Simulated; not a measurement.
**(PbS)3(AgBr)1 [001] superlattice, started as rocksalt type: phonons and vibrational spectra**

Wanted: phonon frequencies of (PbS)3(AgBr)1 [001] superlattice, started as rocksalt type and what follows from them.

Main program and level: unnamed code; DFT PBEsol, scalar-relativistic, plane waves, PAW.

The structure was built from a prototype and need not be the compound's stable phase.

## (1) Starting point

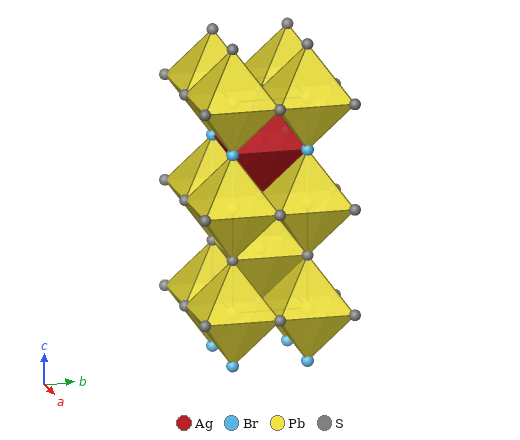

Start, viewed slightly off an axis; silver red, bromine blue, lead yellow, sulfur grey. Some periodic images of atoms are drawn too.

## (2) Relaxation, smearing width 0.02 eV

Harmonic phonons are second derivatives at a point where the forces vanish, and they are wanted at zero stress, so atoms and cell are relaxed first.

Input file input.yaml:

```yaml
crystal:
  lattice:
    - [2.94875, 2.94875, 0.0]
    - [-2.94875, 2.94875, 0.0]
    - [0.0, 0.0, 11.795]
  atoms:
    - { symbol: Ag, position: [0.5, 0.5, 0.75] }
    - { symbol: Br, position: [0.0, 0.0, 0.75] }
    - { symbol: Pb, position: [0.0, 0.0, 0.0] }
    - { symbol: Pb, position: [0.5, 0.5, 0.25] }
    - { symbol: Pb, position: [0.0, 0.0, 0.5] }
    - { symbol: S, position: [0.5, 0.5, 0.0] }
    - { symbol: S, position: [0.0, 0.0, 0.25] }
    - { symbol: S, position: [0.5, 0.5, 0.5] }
kpoints:
  mp_grid: { grid: [8, 8, 4] }
hamiltonian:
  xc: pbesol
scf:
  occupations: { method: gaussian, width: 0.02 }
output:
  forces: true
  stress: true
  eigenvalues: true
relax:
  adjacent_minimum: "off"
  f_tol: 0.005
  max_steps: 80
  cell: { stress_tol: 0.05 }
```

The run is started by

```sh
$ dft run input.yaml --threads 8 --pin off --max-ram 14336MiB --backend cpu --events-out ev --progress --plain --runs-dir out
```

Numbers of over 12 decimals in the logs are rounded to 6 here.

What it wrote:

```text
Engine: dft, aarch64-unknown-linux-gnu
Pseudopotentials: kind: paw
Pseudopotential: Ag, paw, valence charge 19, recommended cutoff 420 eV (normal), Ag.paw
Pseudopotential: Br, paw, valence charge 7, recommended cutoff 420 eV (normal), Br.paw
Pseudopotential: Pb, paw, valence charge 14, recommended cutoff 420 eV (normal), Pb.paw
Pseudopotential: S, paw, valence charge 6, recommended cutoff 420 eV (normal), S.paw
Functional definition: PBEsol
  exchange = pbesol_x
  correlation = pbesol_c
Crystal: 8 atoms, lattice volume = 205.118 Å³
Basis set: ecut = 420 eV, 3959 PW (Γ), exchange–correlation on 60×60×160 points (8 copies of the dense FFT grid, shifted against one another)
Bands: 52, of which v1, the nominal top of the filled ones, is band 43 counted from 1 (42 counted from 0)
Symmetry: 16 space group operations
Space group: P4/mmm (ITA 123), of the structure as read, at distance tolerance 5.9e-5 Å
k-points: 45 of 256
Non-local potential: Ag, projectors of the file, l = 0: 3, l = 1: 2, l = 2: 2, l = 3: 1
Non-local potential: Br, projectors of the file, l = 0: 2, l = 1: 2, l = 2: 2
Non-local potential: Pb, projectors of the file, l = 0: 2, l = 1: 2, l = 2: 2, l = 3: 2
Non-local potential: S, projectors of the file, l = 0: 2, l = 1: 2, l = 2: 2
PAW form: soft (Blöchl's): semilocal exchange-correlation on the pseudo side does not see the compensation charge
PAW frozen core: Ag, regenerated for the run's functional, and the local potential with it (the file was generated under x = pbe(κ = 0.804, μ = 0.219515), c = pbe(β = 0.066725))
PAW frozen core: Br, regenerated for the run's functional, and the local potential with it (the file was generated under x = pbe(κ = 0.804, μ = 0.219515), c = pbe(β = 0.066725))
PAW frozen core: Pb, regenerated for the run's functional, and the local potential with it (the file was generated under x = pbe(κ = 0.804, μ = 0.219515), c = pbe(β = 0.066725))
PAW frozen core: S, regenerated for the run's functional, and the local potential with it (the file was generated under x = pbe(κ = 0.804, μ = 0.219515), c = pbe(β = 0.066725))
PAW one-centre angular grid: Ag, 590 points (default); XC on 64 Gauss nodes
PAW one-centre angular grid: Br, 110 points (default); XC on 64 Gauss nodes
PAW one-centre angular grid: Pb, 590 points (default); XC on 64 Gauss nodes
PAW one-centre angular grid: S, 110 points (default); XC on 64 Gauss nodes
Initial density: superposition of atomic densities (neutral atoms: chi_scale 0, normalization atom), corrected by the library's trained network
Initial wavefunctions: pseudopotential atomic-orbital guess
Functional: x = pbesol(κ = 0.804, μ = 0.123457), c = pbesol(β = 0.046)
SCF iter   1: F=—  HF=-48181.767999 eV  |F-HF|=—  |Δ(HF+E_count)|=         —  Δρ=4.71e-3  dr2=7.95e-2  ethr=1.77e-3  ⟨swp⟩=8.1  Hψ=10090  notcnv=0  defer=4
preconditioner: auto → Resta (q_TF=auto, 2.360 Å⁻¹)  ε∞=4.2  [insulator: Δε(μ)=0.392 eV  Ē_g=12.806 eV  σ=0.020 eV  W_gap=1.00  n_scr=48 (ndim 8)  ℏωp=22.9 eV  f_vac=0.005  D(μ)=0.00/eV (n_scr^D=0)  ε∞_Penn≈4.2]
SCF iter   2: F=—  HF=-48181.750585 eV  |F-HF|=—  |Δ(HF+E_count)|=   1.74e-2  Δρ=1.51e-3  dr2=6.34e-3  ethr=9.25e-5  ⟨swp⟩=2.3  Hψ=3958  notcnv=0  defer=156
SCF iter   3: F=—  HF=-48181.749056 eV  |F-HF|=—  |Δ(HF+E_count)|=   1.53e-3  Δρ=5.40e-4  dr2=8.48e-4  ethr=7.37e-6  ⟨swp⟩=2.0  Hψ=3115  notcnv=0  defer=156
SCF iter   4: F=—  HF=-48181.748955 eV  |F-HF|=—  |Δ(HF+E_count)|=   1.01e-4  Δρ=2.14e-4  dr2=1.08e-4  ethr=9.86e-7  ⟨swp⟩=2.5  Hψ=3541  notcnv=0  defer=156
SCF iter   5: F=—  HF=-48181.748963 eV  |F-HF|=—  |Δ(HF+E_count)|=   7.38e-6  Δρ=6.14e-5  dr2=9.21e-6  ethr=1.26e-7  ⟨swp⟩=2.1  Hψ=3447  notcnv=0  defer=156
SCF iter   6: F=—  HF=-48181.749140 eV  |F-HF|=—  |Δ(HF+E_count)|=   1.77e-4  Δρ=1.54e-5  dr2=5.14e-7  ethr=1.07e-8  ⟨swp⟩=2.0  Hψ=3099  notcnv=0  defer=156
SCF iter   7: F=-48181.749140 eV  HF=-48181.749140 eV  |F-HF|=2.39e-8  |Δ(HF+E_count)|=   5.23e-7  Δρ=5.14e-6  dr2=7.14e-8  ethr=1.16e-10  ⟨swp⟩=10.9  Hψ=12198  notcnv=0
SCF 1 converged in 7 iterations: F = -48181.749140 eV  dr2 = 7.14e-8
  greatest PAW one-centre occupation: 1.001 electrons in one spin orbital (limit 2), on the Ag atom at site 0 (counted from 0), in its partial waves of l = 0
relax step   1: F+E_penalty+E_count = -48181.74914035 eV  Δ(F+E_penalty+E_count) = +0.000e0 eV  max|allowed force component| = 5.620e-1 eV/Å  Δτ_max = 0.0000 Å  P = -0.823 GPa  Ω = 205.118 Å³  (7 SCF iters, dr2 threshold 1.00e-7 eV, accepted)
Crystal: 8 atoms, lattice volume = 199.780 Å³
Basis set: ecut = 420 eV, 3887 PW (Γ), exchange–correlation on 60×60×160 points (8 copies of the dense FFT grid, shifted against one another)
Initial density: handed on by an earlier stage of this run
Initial wavefunctions: those handed on with the density
iter 1 solved again at ethr=4.87e-4 eV; its pass at ethr=3.10e-3 eV (dr2=4.19e-1 eV) is discarded
SCF iter   1: F=—  HF=-48181.845036 eV  |F-HF|=—  |Δ(HF+E_count)|=         —  Δρ=4.16e-3  dr2=4.18e-1  ethr=4.87e-4  ⟨swp⟩=1.6  Hψ=12407  notcnv=0
preconditioner: auto → Resta (q_TF=auto, 2.371 Å⁻¹)  ε∞=4.3  [insulator: Δε(μ)=0.119 eV  Ē_g=12.857 eV  σ=0.020 eV  W_gap=1.00  n_scr=48 (ndim 8)  ℏωp=23.2 eV  f_vac=0.003  D(μ)=0.00/eV (n_scr^D=0)  ε∞_Penn≈4.3]
SCF iter   2: F=—  HF=-48181.783035 eV  |F-HF|=—  |Δ(HF+E_count)|=   6.20e-2  Δρ=2.64e-3  dr2=2.07e-2  ethr=4.86e-4  ⟨swp⟩=3.4  Hψ=3354  notcnv=0
SCF iter   3: F=—  HF=-48181.778249 eV  |F-HF|=—  |Δ(HF+E_count)|=   4.79e-3  Δρ=1.31e-3  dr2=4.58e-3  ethr=2.40e-5  ⟨swp⟩=2.4  Hψ=3598  notcnv=0  defer=114
SCF iter   4: F=—  HF=-48181.777303 eV  |F-HF|=—  |Δ(HF+E_count)|=   9.46e-4  Δρ=2.77e-4  dr2=1.82e-4  ethr=5.32e-6  ⟨swp⟩=2.2  Hψ=3532  notcnv=0  defer=114
SCF iter   5: F=—  HF=-48181.777440 eV  |F-HF|=—  |Δ(HF+E_count)|=   1.36e-4  Δρ=1.26e-4  dr2=2.66e-5  ethr=2.12e-7  ⟨swp⟩=2.2  Hψ=4120  notcnv=0  defer=114
SCF iter   6: F=—  HF=-48181.777446 eV  |F-HF|=—  |Δ(HF+E_count)|=   6.52e-6  Δρ=2.17e-5  dr2=1.35e-6  ethr=3.09e-8  ⟨swp⟩=2.0  Hψ=4114  notcnv=0  defer=114
SCF iter   7: F=-48181.777447 eV  HF=-48181.777447 eV  |F-HF|=4.18e-8  |Δ(HF+E_count)|=   9.95e-7  Δρ=5.61e-6  dr2=7.61e-8  ethr=9.30e-10  ⟨swp⟩=10.8  Hψ=10791  notcnv=0
SCF 2 converged in 7 iterations: F = -48181.777447 eV  dr2 = 7.61e-8
relax step   2: F+E_penalty+E_count = -48181.77744712 eV  Δ(F+E_penalty+E_count) = -2.831e-2 eV  max|allowed force component| = 7.449e-1 eV/Å  Δτ_max = 0.1636 Å  P = +0.413 GPa  Ω = 199.780 Å³  energy of the carried Pulay correction = +5.750e-4 eV  (7 SCF iters, dr2 threshold 8.00e-7 eV, accepted)
Crystal: 8 atoms, lattice volume = 200.636 Å³
iter 1 solved again at ethr=6.87e-5 eV; its pass at ethr=3.10e-3 eV (dr2=5.91e-2 eV) is discarded
SCF iter   1: F=—  HF=-48181.869934 eV  |F-HF|=—  |Δ(HF+E_count)|=         —  Δρ=2.16e-3  dr2=6.05e-2  ethr=6.87e-5  ⟨swp⟩=2.8  Hψ=10726  notcnv=0
preconditioner: auto → Resta (q_TF=auto, 2.369 Å⁻¹)  ε∞=4.3  [insulator: Δε(μ)=0.031 eV  Ē_g=12.810 eV  σ=0.020 eV  W_gap=0.72  n_scr=48 (ndim 8)  ℏωp=23.2 eV  f_vac=0.001  D(μ)=0.49/eV (n_scr^D=2)  ε∞_Penn≈4.3]
SCF iter   2: F=—  HF=-48181.862776 eV  |F-HF|=—  |Δ(HF+E_count)|=   7.16e-3  Δρ=1.25e-3  dr2=1.27e-2  ethr=6.87e-5  ⟨swp⟩=2.9  Hψ=2973  notcnv=0
preconditioner: auto → Kerker (q_TF=auto, 2.369 Å⁻¹)  [metal: Δε(μ)=0.010 eV  Ē_g=12.821 eV  σ=0.020 eV  W_gap=0.27  n_scr=48 (ndim 8)  ℏωp=23.2 eV  f_vac=0.001  D(μ)=0.83/eV (n_scr^D=2)]
SCF iter   3: F=—  HF=-48181.860737 eV  |F-HF|=—  |Δ(HF+E_count)|=   2.04e-3  Δρ=4.94e-4  dr2=9.94e-4  ethr=1.48e-5  ⟨swp⟩=2.9  Hψ=3219  notcnv=0
SCF iter   4: F=—  HF=-48181.860520 eV  |F-HF|=—  |Δ(HF+E_count)|=   2.17e-4  Δρ=1.17e-4  dr2=3.96e-5  ethr=1.16e-6  ⟨swp⟩=2.0  Hψ=3355  notcnv=0
SCF iter   5: F=—  HF=-48181.860665 eV  |F-HF|=—  |Δ(HF+E_count)|=   1.45e-4  Δρ=3.09e-5  dr2=3.63e-6  ethr=4.61e-8  ⟨swp⟩=2.2  Hψ=4074  notcnv=0
SCF iter   6: F=-48181.860665 eV  HF=-48181.860665 eV  |F-HF|=2.00e-7  |Δ(HF+E_count)|=   3.48e-7  Δρ=1.31e-5  dr2=5.36e-7  ethr=9.30e-10  ⟨swp⟩=8.4  Hψ=11215  notcnv=0
SCF 3 converged in 6 iterations: F = -48181.860665 eV  dr2 = 5.36e-7
relax step   3: F+E_penalty+E_count = -48181.86066514 eV  Δ(F+E_penalty+E_count) = -8.322e-2 eV  max|allowed force component| = 6.460e-2 eV/Å  Δτ_max = 0.1044 Å  P = +0.079 GPa  Ω = 200.636 Å³  energy of the carried Pulay correction = +4.817e-4 eV  (6 SCF iters, dr2 threshold 8.00e-7 eV, accepted)
[...]
relax step   4: F+E_penalty+E_count = -48181.86525520 eV  Δ(F+E_penalty+E_count) = -4.590e-3 eV  max|allowed force component| = 3.640e-2 eV/Å  Δτ_max = 0.0245 Å  P = +0.092 GPa  Ω = 200.471 Å³  energy of the carried Pulay correction = +4.996e-4 eV  (5 SCF iters, dr2 threshold 2.72e-7 eV, accepted)
[...]
relax step   5: F+E_penalty+E_count = -48181.86596169 eV  Δ(F+E_penalty+E_count) = -7.065e-4 eV  max|allowed force component| = 2.636e-3 eV/Å  Δτ_max = 0.0152 Å  P = -0.007 GPa  Ω = 200.757 Å³  energy of the carried Pulay correction = +4.685e-4 eV  (6 SCF iters, dr2 threshold 8.28e-8 eV, accepted)
Initial wavefunctions: pseudopotential atomic-orbital guess (no wavefunctions were taken with the density)
iter 1 solved again at ethr=2.17e-7 eV; its pass at ethr=3.10e-3 eV (dr2=1.87e-4 eV) is discarded
SCF iter   1: F=—  HF=-48181.865347 eV  |F-HF|=—  |Δ(HF+E_count)|=         —  Δρ=2.92e-5  dr2=3.10e-7  ethr=2.17e-7  ⟨swp⟩=4.4  Hψ=17337  notcnv=0
preconditioner: auto → Resta (q_TF=auto, 2.369 Å⁻¹)  ε∞=4.3  [insulator: Δε(μ)=0.028 eV  Ē_g=12.821 eV  σ=0.020 eV  W_gap=0.68  n_scr=48 (ndim 8)  ℏωp=23.1 eV  f_vac=0.001  D(μ)=0.54/eV (n_scr^D=2)  ε∞_Penn≈4.3]
SCF iter   2: F=—  HF=-48181.865479 eV  |F-HF|=—  |Δ(HF+E_count)|=   1.32e-4  Δρ=1.42e-5  dr2=7.68e-8  ethr=3.61e-10  ⟨swp⟩=2.8  Hψ=4732  notcnv=0
SCF iter   3: F=—  HF=-48181.865479 eV  |F-HF|=—  |Δ(HF+E_count)|=   6.49e-8  Δρ=3.74e-6  dr2=9.41e-9  ethr=8.93e-11  ⟨swp⟩=3.0  Hψ=4465  notcnv=0
SCF iter   4: F=—  HF=-48181.865479 eV  |F-HF|=—  |Δ(HF+E_count)|=   2.31e-9  Δρ=7.76e-7  dr2=6.18e-10  ethr=1.09e-11  ⟨swp⟩=2.0  Hψ=4270  notcnv=0
SCF iter   5: F=—  HF=-48181.865479 eV  |F-HF|=—  |Δ(HF+E_count)|=  2.76e-10  Δρ=1.34e-7  dr2=9.15e-11  ethr=1.00e-12  ⟨swp⟩=6.0  Hψ=9746  notcnv=0
SCF iter   6: F=-48181.865479 eV  HF=-48181.865479 eV  |F-HF|=7.28e-12  |Δ(HF+E_count)|=  2.91e-11  Δρ=6.61e-8  dr2=1.10e-11  ethr=1.00e-12  ⟨swp⟩=4.0  Hψ=7386  notcnv=0
SCF 6 converged in 6 iterations: F = -48181.865479 eV  dr2 = 1.10e-11
relax step   6: F+E_penalty+E_count = -48181.86547939 eV  Δ(F+E_penalty+E_count) = +4.823e-4 eV  max|allowed force component| = 2.617e-3 eV/Å  Δτ_max = 0.0000 Å  P = -0.007 GPa  Ω = 200.757 Å³  stress off target by 1.78e-2 GPa  SCF on the basis re-selected at this cell (its energy is not comparable with the rows above)  (6 SCF iters)
basis re-selected at this cell: Δ(F+E_penalty+E_count) = +4.823e-4 eV, ΔP = +0.000 GPa vs the last step (what re-selecting the basis moved, of the pressure what is left beyond the Pulay correction that the steps carried, after the strain that the cell walked since its last selection, with what the two solves' SCF thresholds leave and, on support functions, any second-order correction that the steps lacked; it is no m [...]
SCF converged after 6 iterations
Free energy (F): -48181.865479 eV
Harris-Foulkes:  -48181.865479 eV  (|F-HF|=7.28e-12)
Internal energy: -48181.865372 eV  (E = F + TS)
E sigma→0 (E₀):  -48181.865426 eV
Entropy (-TS):   -0.000107 eV (-0.013 meV/atom)
Fermi energy:    8.931701 eV
--- Per-component energies (eV) ---
  E_band       = -524.077505
  E_kinetic    = 1841.952450
  E_local      = -7315.003358  (includes V_loc(G=0)·N_el)
  E_nonlocal   = 1299.008784
  E_hartree    = 3041.708017
  E_xc         = -1390.316248
  E_vxc        = -997.506661  (∫ρ·V_xc dr)
  E_paw        = -38552.692193  (= ΣΔE_a)
  E_vpaw       = -1435.945221  (= ΣTr[D̂ρ^β])
  E_aug_tail   = 0.000442  (compensation charges beyond the density's cutoff)
  E_ewald      = -7107.310474
  E_core_change = 0.787207  (= ΣΔE_core)
  E_smearing   = -0.000107  (= −TS)
  E_closure    = 0.000000  (closes the sum)
  Σ components = -48181.865479   (vs F -48181.865479, Δ=0.00e0)
--- Forces (eV/Å), atoms counted from 1 ---
  atom   1  Ag     0.00000000    -0.00000000     0.00000000
  atom   2  Br     0.00000000     0.00000000     0.00000000
  atom   3  Pb     0.00000000     0.00000000     0.00261742
  atom   4  Pb     0.00000000    -0.00000000     0.00000000
  atom   5  Pb    -0.00000000     0.00000000    -0.00261742
  atom   6  S     -0.00000000     0.00000000    -0.00194398
  atom   7  S      0.00000000     0.00000000     0.00000000
  atom   8  S      0.00000000     0.00000000     0.00194398
  max |Σ_I F_I| component: 1.26e-18 eV/Å
--- Stress (GPa, compression-positive) ---
       -0.017830       0.000000       0.000000
        0.000000      -0.017830      -0.000000
        0.000000      -0.000000       0.016104
  P = ⅓ Tr σ = -0.0065 GPa (-0.065 kbar)
--- Band table (eV; the first three rows and the last of 45) ---
  k-point 0: bands = [... 39 lower, 6.3835, 6.3835, 6.5002, 6.7328, 10.0470, 11.4365, 11.5705, 12.4331, ... 5 higher]
  k-point 1: bands = [... 39 lower, 6.4096, 6.4096, 6.6345, 6.9234, 10.0301, 11.1507, 12.4409, 12.4583, ... 5 higher]
  k-point 2: bands = [... 39 lower, 6.4304, 6.4304, 6.7029, 7.1632, 9.6833, 12.1722, 12.3335, 12.4490, ... 5 higher]
  k-point 44: bands = [... 39 lower, 5.6216, 5.8927, 6.4161, 6.8070, 9.9586, 12.2692, 12.2692, 12.5288, ... 5 higher]
--- Relaxed structure (5 steps of the walk, 5 accepted, 1 SCFs on fresh bases) ---
  F+E_penalty+E_count = -48181.86547939 eV   max|allowed force component| = 2.617e-3 eV/Å   (the final SCF, on the basis selected at the relaxed cell)
  cell:  # Å, volume = 200.7570 Å³
    - [2.939507, 2.939507, 0.0]
    - [-2.939507, 2.939507, 0.0]
    - [0.0, 0.0, 11.616938]
  atoms:
    - { symbol: Ag, position: [0.500000, 0.500000, 0.75] }
    - { symbol: Br, position: [0, 0, 0.75] }
    - { symbol: Pb, position: [0, 0, 0.00363549] }
    - { symbol: Pb, position: [0.500000, 0.500000, 0.25] }
    - { symbol: Pb, position: [0, 0, 0.496365] }
    - { symbol: S, position: [0.500000, 0.500000, -0.014108] }
    - { symbol: S, position: [0, 0, 0.25] }
    - { symbol: S, position: [0.500000, 0.500000, 0.514108] }
```

Run time: 23 s. Hardware: 8 threads of Arm Neoverse V2, shared host; peak memory 1 GiB; 2.9 min of CPU time.

The steps of the relaxation:

```
step  energy less that of the first step (eV)  largest force component (eV/Å)  pressure (GPa)  volume (Å³)
   1                                   0.0000                          0.5620           -0.82       205.12
   2                                  -0.0283                          0.7449            0.41       199.78
   3                                  -0.1115                          0.0646            0.08       200.64
   4                                  -0.1161                          0.0364            0.09       200.47
   5                                  -0.1168                          0.0026           -0.01       200.76
  6*                                  -0.1163                          0.0026           -0.01       200.76
```

Relaxation steps marked * repeat the geometry before them on a plane-wave basis chosen anew for their cell, so energy and pressure can jump there.

Forces are held to the 16 operations that the run works with; a distortion that breaks them can't arise in this run.

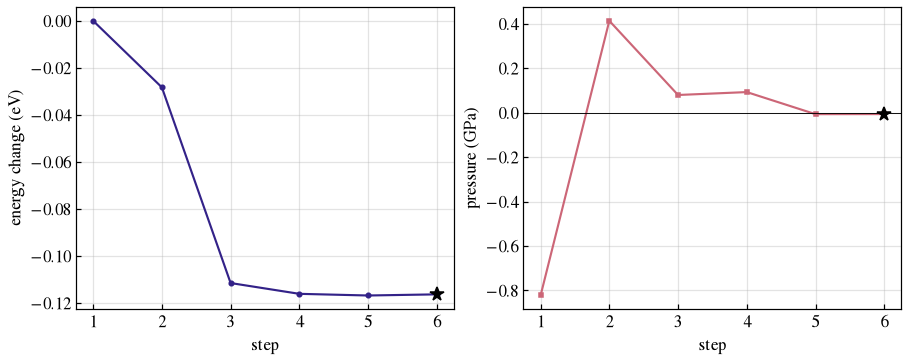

Energy and pressure along the relaxation. Stars mark steps on a basis chosen anew.

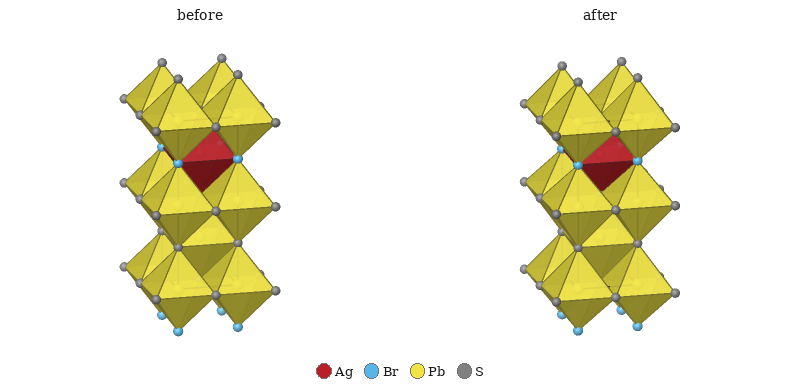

Before and after, at one scale.

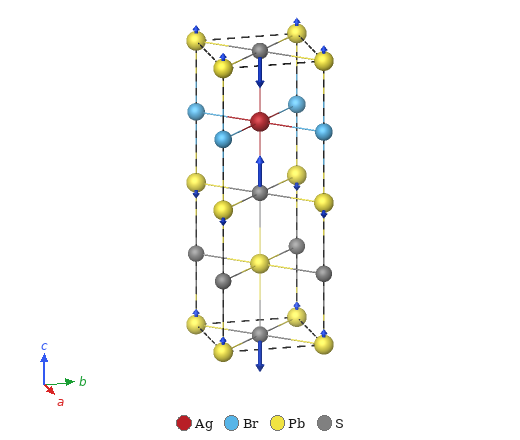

Displacements in the relaxation, exaggerated, measured against the changing cell; the longest in the cell stands for 0.16 Å. Some periodic images of atoms are drawn too.

| conventional cell, symmetrised | before | after | change |
| --- | --- | --- | --- |
| a (Å) | 4.170 | 4.157 | -0.3 % |
| b (Å) | 4.170 | 4.157 | -0.3 % |
| c (Å) | 11.795 | 11.617 | -1.5 % |
| volume (Å³/atom) | 25.64 | 25.09 | -2.1 % |

The atoms that moved most (Å, as changes of fractional coordinates times the final cell):

| atom | dx | dy | dz | length |
| --- | --- | --- | --- | --- |
| S6 | 0.000 | 0.000 | -0.164 | 0.164 |
| S8 | 0.000 | 0.000 | 0.164 | 0.164 |
| Pb3 | 0.000 | 0.000 | 0.042 | 0.042 |
| Pb5 | 0.000 | 0.000 | -0.042 | 0.042 |

Numbers from this step:

| Item | Value |
| --- | --- |
| pressure | -0.006519 GPa |
| volume per atom | 25.09 Å³ |
| gap on the k-mesh | 0.02819 eV |
| direct gap on mesh | 0.02819 eV |

In this step the volume went from 25.64 to 25.09 Å³/atom.

## (3) Bringing the structure to rest, smearing width 0.1 eV

The relaxation is repeated from its end, on the mesh and smearing that suit the cell and gap now reached.

Input file input.yaml:

```yaml
crystal:
  lattice:
    - [2.9395073903, 2.9395073903, 0.0]
    - [-2.9395073903, 2.9395073903, 0.0]
    - [0.0, 0.0, 11.6169375529]
  atoms:
    - { symbol: Ag, position: [0.5, 0.5, 0.75] }
    - { symbol: Br, position: [0.0, 0.0, 0.75] }
    - { symbol: Pb, position: [0.0, 0.0, 0.0036354882] }
    - { symbol: Pb, position: [0.5, 0.5, 0.25] }
    - { symbol: Pb, position: [0.0, 0.0, 0.4963645118] }
    - { symbol: S, position: [0.5, 0.5, -0.0141084336] }
    - { symbol: S, position: [0.0, 0.0, 0.25] }
    - { symbol: S, position: [0.5, 0.5, 0.5141084336] }
kpoints:
  mp_grid: { grid: [8, 8, 4] }
hamiltonian:
  xc: pbesol
scf:
  occupations: { method: gaussian, width: 0.1 }
output:
  forces: true
  stress: true
  eigenvalues: true
  write_density: true
  write_potential: true
  elf: true
  volumetric_format: npy
relax:
  adjacent_minimum: "off"
  f_tol: 0.005
  max_steps: 80
  cell: { stress_tol: 0.05 }
```

What it wrote:

```text
[...]
Crystal: 8 atoms, lattice volume = 200.757 Å³
Basis set: ecut = 420 eV, 3919 PW (Γ), exchange–correlation on 60×60×160 points (8 copies of the dense FFT grid, shifted against one another)
Bands: 52, of which v1, the nominal top of the filled ones, is band 43 counted from 1 (42 counted from 0)
Symmetry: 16 space group operations
[...]
k-points: 45 of 256
[...]
- [2.938798, 2.938798, 0.0]
    - [-2.938798, 2.938798, 0.0]
    - [0.0, 0.0, 11.617961]
  atoms:
    - { symbol: Ag, position: [0.5, 0.5, 0.750000] }
    - { symbol: Br, position: [0, 0, 0.750000] }
    - { symbol: Pb, position: [0, 0, 0.00369728] }
    - { symbol: Pb, position: [0.5, 0.5, 0.25] }
    - { symbol: Pb, position: [0, 0, 0.496303] }
    - { symbol: S, position: [0.5, 0.5, -0.014185] }
    - { symbol: S, position: [0, 0, 0.25] }
    - { symbol: S, position: [0.5, 0.5, 0.514185] }
[key lines of the parts left out:]
SCF converged after 5 iterations
Free energy (F): -48181.866135 eV
Fermi energy:    8.936876 eV
P = ⅓ Tr σ = 0.0008 GPa (0.008 kbar)
```

Wall time 16 s (8 threads); peak memory 1 GiB.

Little changed from the start: no atom moved by 0.005 Å and no cell edge by 0.1 %.

Numbers from this step:

```
pressure           : 7.51e-4 GPa
volume per atom    : 25.08 Å³
gap on the k-mesh  : 0.02805 eV
direct gap on mesh : 0.02805 eV
```

In this step the volume went from 25.09 to 25.08 Å³/atom.

(Continued in part 2 of 2.)

[Logs are printed without paths, hosts, clocks, repeated set-up lines and the standing remarks that a program may print on its own settings, such as how far it seeks lower states.]

[Hosts, paths, dates, database ids (printed as entryN), source tags and the programs' standing remarks are cut or masked in the printed files.]
